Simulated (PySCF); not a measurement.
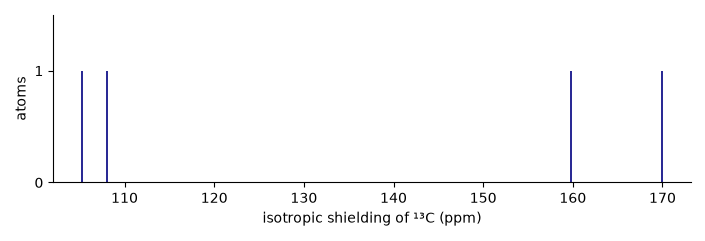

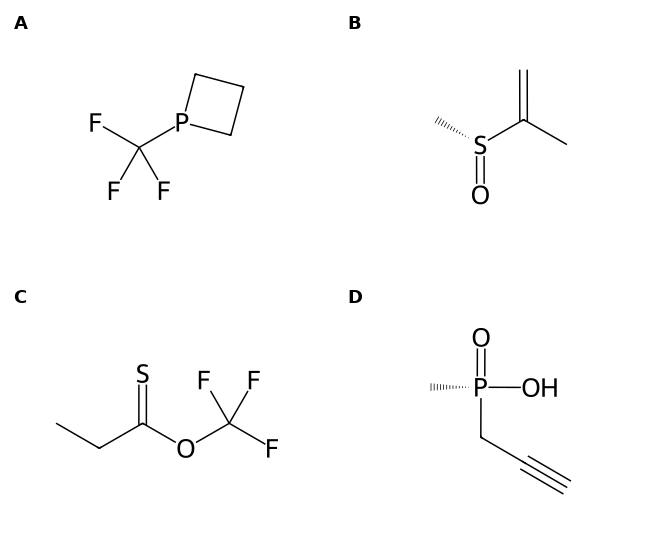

The sticks are computed shieldings of one of the molecules, for one fixed geometry (GFN2-xTB) with near-equal lines merged to their mean. Low shielding means a high chemical shift. Method: GIAO PBE0/pcSseg-1 NMR shielding, non-relativistic, gas phase (PySCF 2.14.0).

Match the spectrum to a structure.

D, `C#CC[P@@](C)(=O)O`. Its 4 C atoms give lines at 105.3, 108.0, 159.8, 169.9 ppm.

The geometry is semi-empirical. Around P such bond lengths and angles can be off by a tenth of an ångström or more and by several degrees, and values that hang on the shape move with them.

Timing: 4 timed runs behind this (PBE0/pcSseg-1 NMR shielding; inputs of 14 atoms) took 19 to 26 s of wall time each, on one thread of Arm Neoverse V1. The hosts were shared, so the times are rough.
